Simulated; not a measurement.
**BN: density, localisation and related maps**

Input

```
crystal:
  lattice:
    - [2.504, 0.0, 0.0]
    - [-1.252, 2.1685276111, 0.0]
    - [0.0, 0.0, 6.661]
  atoms:
    - { symbol: B, position: [0.3333333333, 0.6666666667, 0.25] }
    - { symbol: "N", position: [0.6666666667, 0.3333333333, 0.25] }
    - { symbol: "N", position: [0.3333333333, 0.6666666667, 0.75] }
    - { symbol: B, position: [0.6666666667, 0.3333333333, 0.75] }
scf:
  occupations: { method: fixed }
output:
  forces: true
  stress: true
  eigenvalues: true
  write_density: true
  write_potential: true
  elf: true
  volumetric_format: npy
hamiltonian:
  xc: pbe
  dispersion: d3bj
kpoints:
  mp_grid: { grid: [12, 12, 4] }
basis:
  ecutwfc: 560
relax:
  f_tol: 0.002
  max_steps: 60
  cell: { stress_tol: 0.005 }
```

Command:

```sh
dft run input.yaml --threads 4 --pin off --max-ram 8192MiB --backend cpu --events-out ev --progress --plain --runs-dir out
```

Below, planes, directions and counts refer to the conventional cell (a = 2.51 Å, b = 2.51 Å, c = 6.62 Å, α = 90.00°, β = 90.00°, γ = 120.00°).

The fields are those of the relaxed geometry.

Space group P6₃/mmc; a generated structure, not necessarily the stable one.

Theory: DFT PBE+D3(BJ), scalar-relativistic, plane waves, PAW.

Core electrons are frozen (PAW), and the valence fields are smoothed inside the atomic spheres.

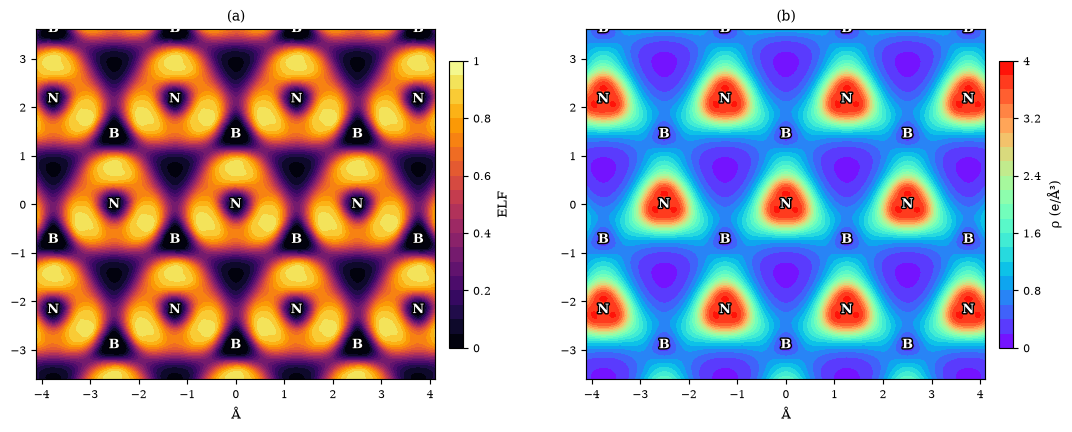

Figure 1. (a) electron localisation function; (b) valence pseudo-density on the (001) plane of the conventional cell.

Q: Describe what can be read from this map.

A: Atoms in the plane: N and B. B–N (1.45 Å): ρ is about 1.8 e/Å³ halfway; the ELF peaks at about 0.95 between the atoms (a shared but strongly polarised pair). Between the atoms the lowest density in this plane is 0.14 e/Å³.

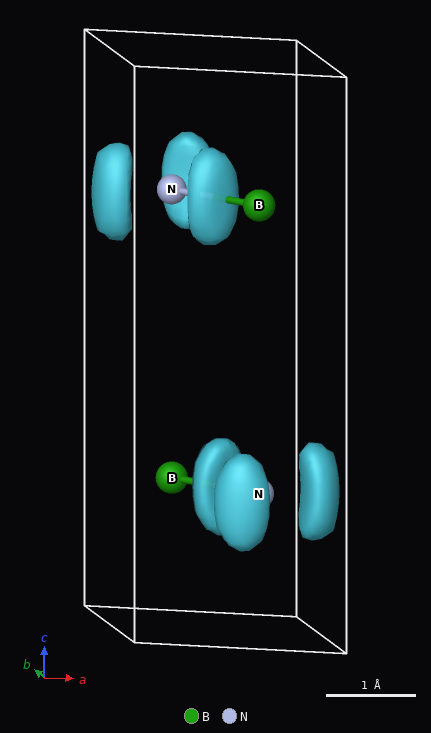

Figure 2. Isosurface of the ELF at 0.85 (cyan), seen slightly off an axis. Core shells and regions of very low density are left out. Sticks mark near contacts.

Q: Identify the bonds, lone pairs and shells in this picture.

A: The surface consists of six regions between bonded B–N atoms (shared pairs), counted in one cell of 4 atoms. Any copies at cell faces, edges or corners count once.

Q: Does the calculation give a band gap?

A: It is gapped, with a Kohn–Sham gap of 4.3 eV on the k-point mesh, an upper bound to the gap of this method.

The PBE+D3(BJ) cell relaxation behind this (4 atoms in its input) took 5.1 s (wall time) on 4 threads of Arm Neoverse N1, with a peak memory of 0.35 GiB. The host was shared, so the time is rough. The program was a development build.
